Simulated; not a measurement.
# Thickness series of a NiSi2/AlP/CoSi2 junction, part 3 of 7

How fast does the current through NiSi2/AlP/CoSi2 fall with each added layer? The lower electrode is NiSi2 fluorite(111) turned by 180 degrees (type B), the upper one CoSi2 fluorite(111) turned by 180 degrees (type B); the barrier is AlP zinc blende(111) (whole bilayers). In the first transport cell, after relaxation, the nearest pair of electrode and barrier is Si–P at 2.30 Å, along the normal, at the lower face and Si–Al at 2.54 Å, along the normal, at the upper one. All share a net of side 3.896 Å, which strains the lower electrode by +1.5 %, the upper one by +2.8 % and the barrier by +0.0 %, against typed lattice constants near PBE's. The first steps treat the bulk electrodes alone.

PBE DFT, plane waves, PAW files (the session's first sound run).

So far: The structure; Layer spacing of the electrode.

### 4. Relaxation

System of this step: NiSi2/AlP/CoSi2. The cell holds 14 atoms: 6 Si, 1 Ni, 3 P, 3 Al and 1 Co. Cell: a = 3.896 Å, b = 3.896 Å, c = 33.895 Å, α = 90.0°, β = 90.0°, γ = 120.0°. Vacuum lies along c.

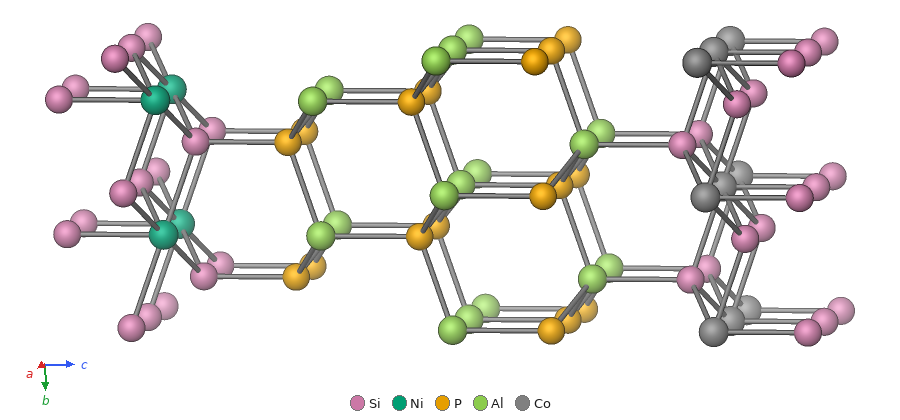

The cell of this step (silicon pink, nickel teal, phosphorus orange, aluminium green, cobalt grey). Bonds to atoms that aren't drawn are left out. 2×2×1 cells are drawn. Some periodic images of atoms are drawn too.

The starting distances are typed guesses, too rough for a quantity that is exponential in distance. A short slab in vacuum serves: only the barrier and the layers next to it are taken over, and later cells can add or drop layers in the barrier's middle. The dipole correction removes the field that unlike faces would set up across the vacuum.

Contents of input.yaml:

```yaml
crystal:
  lattice:
    - [3.896, 0.0, 0.0]
    - [-1.948, 3.3740349731, 0.0]
    - [0.0, 0.0, 33.8947406527]
  atoms:
    - { symbol: Si, position: [0.66666667, 0.33333333, 0.2360248182] }
    - { symbol: Si, position: [0.0, 0.0, 0.2817955012] }
    - { symbol: Ni, position: [0.66666667, 0.33333333, 0.3046808427] }
    - { symbol: Si, position: [0.33333333, 0.66666667, 0.3275661842] }
    - { symbol: P, position: [0.33333333, 0.66666667, 0.3933581022] }
    - { symbol: Al, position: [0.66666667, 0.33333333, 0.416822587] }
    - { symbol: P, position: [0.66666667, 0.33333333, 0.4872160411] }
    - { symbol: Al, position: [0.0, 0.0, 0.5106805258] }
    - { symbol: P, position: [0.0, 0.0, 0.58107398] }
    - { symbol: Al, position: [0.33333333, 0.66666667, 0.6045384647] }
    - { symbol: Si, position: [0.33333333, 0.66666667, 0.6744608171] }
    - { symbol: Co, position: [0.0, 0.0, 0.6968394083] }
    - { symbol: Si, position: [0.66666667, 0.33333333, 0.7192179994] }
    - { symbol: Si, position: [0.0, 0.0, 0.7639751818] }
kpoints:
  mp_grid: { grid: [8, 8, 1] }
scf:
  occupations: { method: fermi_dirac, width: 0.1 }
  max_iter: 150
hamiltonian:
  xc: pbe
efield:
  axis: 3
  dipole_correction: true
relax:
  f_tol: 0.04
  max_steps: 60
output:
  forces: true
```

Run with:

```bash
$ dft run input.yaml --threads 8 --pin off --max-ram 24576MiB --backend cpu --events-out ev --progress --plain --runs-dir out
```

Numbers of over 12 decimals in the logs are rounded to 6 here.

What it wrote:

```text
[...]
Crystal: 14 atoms, lattice volume = 445.555 Å³
Basis set: ecut = 420 eV, 8765 PW (Γ), exchange–correlation on 54×54×480 points (8 copies of the dense FFT grid, shifted against one another)
Bands: 56, of which v1, the nominal top of the filled ones, is band 42 counted from 1 (41 counted from 0)
Symmetry: 6 space group operations
[...]
k-points: 10 of 64 (time reversal used)
[...]
SCF iter   1: F=—  HF=-18661.833183 eV  |F-HF|=—  |Δ(HF+E_count)|=         —  Δρ=5.28e-3  dr2=1.17e0  ethr=1.77e-3  p=-0.004 e·Å  D=-1.66e-3 V/Å  ΔV_dip=0.06 eV  dr2_dipole=1.06e0  V_vac-E_F(+/−)=4.87/4.81 eV  ⟨swp⟩=11.5  Hψ=3552  notcnv=0  defer=5
efield: sawtooth ramp at fractional position 0.9500 (placed from the atoms, in the widest stretch of the axis that holds none; the zero of the levels goes with the place), width 0.1000; the density the first Hamiltonian is built on has a dipole p = -0.004 e·Å; the dipole correction subtracts the counter field D = -1.66e-3 V/Å, which shifts the + side's vacuum level by +0.06 eV against the − side's; the planar-averaged density in the ramp window peaks in size at 2.3e-5 e/Å³
[...]
SCF iter   2: F=—  HF=-18661.835567 eV  |F-HF|=—  |Δ(HF+E_count)|=   2.38e-3  Δρ=1.15e-2  dr2=4.51e-1  ethr=1.41e-3  p=0.027 e·Å  D=1.09e-2 V/Å  ΔV_dip=-0.37 eV  dr2_dipole=6.37e-3  V_vac-E_F(+/−)=4.96/5.32 eV  ⟨swp⟩=3.0  Hψ=820  notcnv=0  defer=12
[...]
SCF iter   8: F=-18661.801432 eV  HF=-18661.801439 eV  |F-HF|=6.55e-6  |Δ(HF+E_count)|=   9.01e-6  Δρ=2.58e-5  dr2=8.17e-6  ethr=4.82e-8  p=0.022 e·Å  D=9.02e-3 V/Å  ΔV_dip=-0.31 eV  dr2_dipole=4.37e-7  V_vac-E_F(+/−)=5.01/5.31 eV  ⟨swp⟩=4.9  Hψ=1849  notcnv=0
SCF 1 converged in 8 iterations: F = -18661.801432 eV  dr2 = 8.17e-6
[...]
relax step   1: F+E_penalty+E_count = -18661.80143235 eV  Δ(F+E_penalty+E_count) = +0.000e0 eV  max|allowed force component| = 1.781e0 eV/Å  Δτ_max = 0.0000 Å  (8 SCF iters, dr2 threshold 4.00e-5 eV, accepted)
[...]
SCF iter   1: F=—  HF=-18662.015024 eV  |F-HF|=—  |Δ(HF+E_count)|=         —  Δρ=4.74e-3  dr2=8.66e-1  ethr=1.05e-3  p=0.022 e·Å  D=9.02e-3 V/Å  ΔV_dip=-0.31 eV  dr2_dipole=5.47e-1  V_vac-E_F(+/−)=4.95/5.26 eV  ⟨swp⟩=1.9  Hψ=2152  notcnv=0  defer=17
efield: sawtooth ramp at fractional position 0.9500 (handed on by an earlier solve), width 0.1000; the density the first Hamiltonian is built on has a dipole p = 0.022 e·Å; the dipole correction subtracts the counter field D = 9.02e-3 V/Å, which shifts the + side's vacuum level by -0.31 eV against the − side's; the planar-averaged density in the ramp window peaks in size at 7.5e-6 e/Å³
[...]
SCF iter   2: F=—  HF=-18661.992948 eV  |F-HF|=—  |Δ(HF+E_count)|=   2.21e-2  Δρ=3.44e-3  dr2=6.18e-2  ethr=1.04e-3  p=0.031 e·Å  D=1.24e-2 V/Å  ΔV_dip=-0.42 eV  dr2_dipole=4.69e-4  V_vac-E_F(+/−)=4.87/5.29 eV  ⟨swp⟩=3.3  Hψ=871  notcnv=0  defer=17
[...]
SCF iter   7: F=-18661.980085 eV  HF=-18661.980117 eV  |F-HF|=3.12e-5  |Δ(HF+E_count)|=   4.88e-5  Δρ=7.74e-5  dr2=3.75e-5  ethr=1.20e-7  p=0.031 e·Å  D=1.25e-2 V/Å  ΔV_dip=-0.42 eV  dr2_dipole=3.58e-6  V_vac-E_F(+/−)=4.92/5.35 eV  ⟨swp⟩=3.9  Hψ=2189  notcnv=0
SCF 2 converged in 7 iterations: F = -18661.980085 eV  dr2 = 3.75e-5
relax step   2: F+E_penalty+E_count = -18661.98008536 eV  Δ(F+E_penalty+E_count) = -1.787e-1 eV  max|allowed force component| = 6.499e-1 eV/Å  Δτ_max = 0.1272 Å  (7 SCF iters, dr2 threshold 1.00e-4 eV, accepted)
[...]
SCF iter   7: F=-18662.019255 eV  HF=-18662.019266 eV  |F-HF|=1.13e-5  |Δ(HF+E_count)|=   8.77e-7  Δρ=5.55e-5  dr2=1.38e-5  ethr=3.18e-8  p=0.038 e·Å  D=1.55e-2 V/Å  ΔV_dip=-0.53 eV  dr2_dipole=4.20e-10  V_vac-E_F(+/−)=4.85/5.37 eV  ⟨swp⟩=5.1  Hψ=2093  notcnv=0
SCF 3 converged in 7 iterations: F = -18662.019255 eV  dr2 = 1.38e-5
relax step   3: F+E_penalty+E_count = -18662.01925479 eV  Δ(F+E_penalty+E_count) = -3.917e-2 eV  max|allowed force component| = 5.194e-2 eV/Å  Δτ_max = 0.0659 Å  (7 SCF iters, dr2 threshold 2.64e-5 eV, accepted)
SCF iter   1: F=—  HF=-18662.019892 eV  |F-HF|=—  |Δ(HF+E_count)|=         —  Δρ=2.79e-4  dr2=1.78e-3  ethr=3.36e-5  p=0.038 e·Å  D=1.55e-2 V/Å  ΔV_dip=-0.53 eV  dr2_dipole=8.16e-4  V_vac-E_F(+/−)=4.85/5.37 eV  ⟨swp⟩=2.6  Hψ=1103  notcnv=0  defer=19
[...]
SCF iter   7: F=-18662.019829 eV  HF=-18662.019829 eV  |F-HF|=4.11e-8  |Δ(HF+E_count)|=   5.80e-8  Δρ=2.46e-6  dr2=4.11e-8  ethr=1.20e-10  p=0.038 e·Å  D=1.56e-2 V/Å  ΔV_dip=-0.53 eV  dr2_dipole=5.03e-9  V_vac-E_F(+/−)=4.85/5.38 eV  ⟨swp⟩=4.0  Hψ=2361  notcnv=0
SCF 4 converged in 7 iterations: F = -18662.019829 eV  dr2 = 4.11e-8
relax step   4: F+E_penalty+E_count = -18662.01982885 eV  Δ(F+E_penalty+E_count) = -5.741e-4 eV  max|allowed force component| = 1.917e-2 eV/Å  Δτ_max = 0.0064 Å  (7 SCF iters, accepted)
SCF converged after 7 iterations
Free energy (F): -18662.019829 eV
[...]
Internal energy: -18661.850527 eV  (E = F + TS)
E sigma→0 (E₀):  -18661.935178 eV
Entropy (-TS):   -0.169302 eV (-12.093 meV/atom)
Fermi energy:    2.176083 eV
Dipole field:    D = 0.015551 V/Å  (p = 0.038290 e·Å, saw-weighted, corrected)
Work function:   Φ+ = 4.8480 eV   Φ− = 5.3751 eV
Levels:          The Fermi level and band energies are counted from a zero that moves with the ramp; work functions are not
[...]
--- Forces (eV/Å), atoms counted from 1 ---
  atom   1  Si    -0.00000000     0.00000000     0.00247533
  atom   2  Si     0.00000000     0.00000000    -0.01101918
  atom   3  Ni     0.00000000     0.00000000     0.00783478
  atom   4  Si     0.00000000     0.00000000    -0.00688584
  atom   5  P      0.00000000     0.00000000     0.01065706
  atom   6  Al     0.00000000     0.00000000    -0.01449164
  atom   7  P      0.00000000     0.00000000     0.01247158
  atom   8  Al     0.00000000     0.00000000    -0.00939749
  atom   9  P      0.00000000     0.00000000     0.01489744
  atom  10  Al     0.00000000     0.00000000    -0.00172166
  atom  11  Si     0.00000000     0.00000000    -0.00474038
  atom  12  Co     0.00000000     0.00000000    -0.01917494
  atom  13  Si     0.00000000     0.00000000     0.01568825
  atom  14  Si    -0.00000000     0.00000000     0.00336432
  max |Σ_I F_I| component: 4.24e-5 eV/Å
--- Relaxed structure (4 steps of the walk, 4 accepted, 0 SCFs on fresh bases) ---
  F+E_penalty+E_count = -18662.01982885 eV   max|allowed force component| = 1.917e-2 eV/Å
  atoms:
    - { symbol: Si, position: [0.666667, 0.333333, 0.233324] }
    - { symbol: Si, position: [2.3979307005156803e-17, -6.608470383688811e-17, 0.278501] }
    - { symbol: Ni, position: [0.666667, 0.333333, 0.301027] }
    - { symbol: Si, position: [0.333333, 0.666667, 0.326461] }
    - { symbol: P, position: [0.333333, 0.666667, 0.394416] }
    - { symbol: Al, position: [0.666667, 0.333333, 0.417540] }
    - { symbol: P, position: [0.666667, 0.333333, 0.487881] }
    - { symbol: Al, position: [2.3979307005156803e-17, -6.608470383688811e-17, 0.511268] }
    - { symbol: P, position: [2.3979307005156803e-17, -6.608470383688811e-17, 0.581782] }
    - { symbol: Al, position: [0.333333, 0.666667, 0.605350] }
    - { symbol: Si, position: [0.333333, 0.666667, 0.680279] }
    - { symbol: Co, position: [2.3979307005156803e-17, -6.608470383688811e-17, 0.697910] }
    - { symbol: Si, position: [0.666667, 0.333333, 0.720002] }
    - { symbol: Si, position: [2.3979307005156803e-17, -6.608470383688811e-17, 0.762512] }
```

Run time: 13 s. Hardware: 8 threads of Arm Neoverse V1, shared host; peak memory 1.4 GiB; 93 s of CPU time.

This run has no spin polarisation, although Co and Ni can carry a moment.

The steps of the relaxation:

```csv
step,energy less that of the first step (eV),largest force component (eV/Å)
1,0.0000,1.7807
2,-0.1787,0.6499
3,-0.2178,0.0519
4,-0.2184,0.0192
```

The run keeps the 6 symmetry operations that it works with, so distortions that break them were not tested.

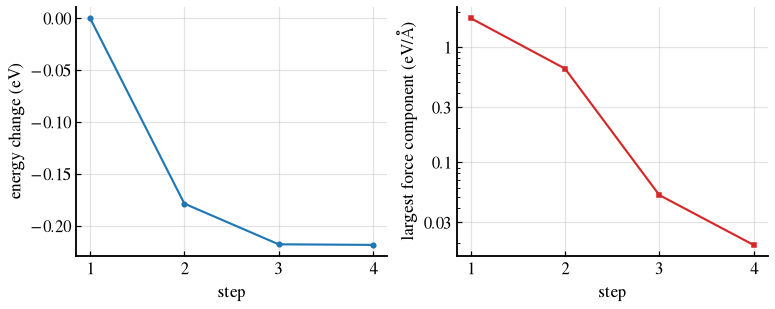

Energy and largest force along the relaxation.

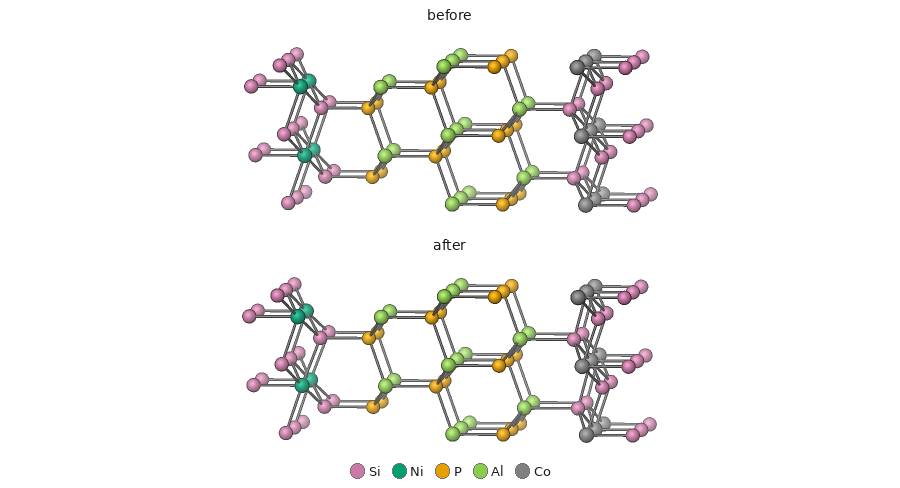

Before and after, at one scale. Bonds to atoms that aren't drawn are left out.

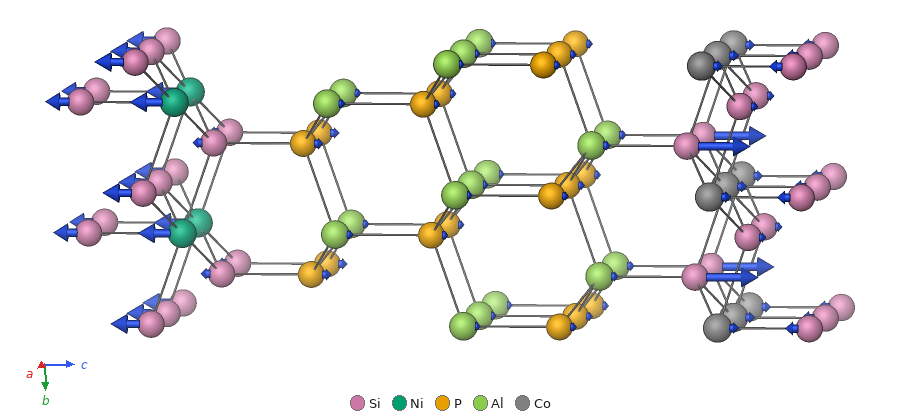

Displacements in the relaxation, exaggerated; the longest in the cell stands for 0.20 Å. Bonds to atoms that aren't drawn are left out. 2×2×1 cells are drawn. Some periodic images of atoms are drawn too.

The atoms that moved most (Å):

```csv
atom,dx,dy,dz,length
Si11,0.000,0.000,0.197,0.197
Ni3,0.000,0.000,-0.124,0.124
Si2,0.000,0.000,-0.112,0.112
Si1,0.000,0.000,-0.092,0.092
Si14,0.000,0.000,-0.050,0.050
Si4,0.000,0.000,-0.037,0.037
Co12,0.000,0.000,0.036,0.036
P5,0.000,0.000,0.036,0.036
```

Numbers from this step:

| Quantity | Value |
| --- | --- |
| free energy | -18662.0198 eV |
| Fermi energy | 2.176 eV |
| work function, upper face | 4.848 eV |
| work function, lower face | 5.375 eV |
| dipole moment | 0.03829 e·Å |
| dipole field | 0.01555 V/Å |

The largest force component on a free atom ends at 0.019 eV/Å. The work functions of the outer faces are 5.38 and 4.85 eV.

(Continued in part 4 of 7.)

[Logs are printed without paths, hosts, clocks, repeated set-up lines and the standing remarks that a program may print on its own settings, such as how far it seeks lower states.]

[Hosts, paths, dates, database ids (printed as entryN), source tags and the programs' standing remarks are cut or masked in the printed files.]
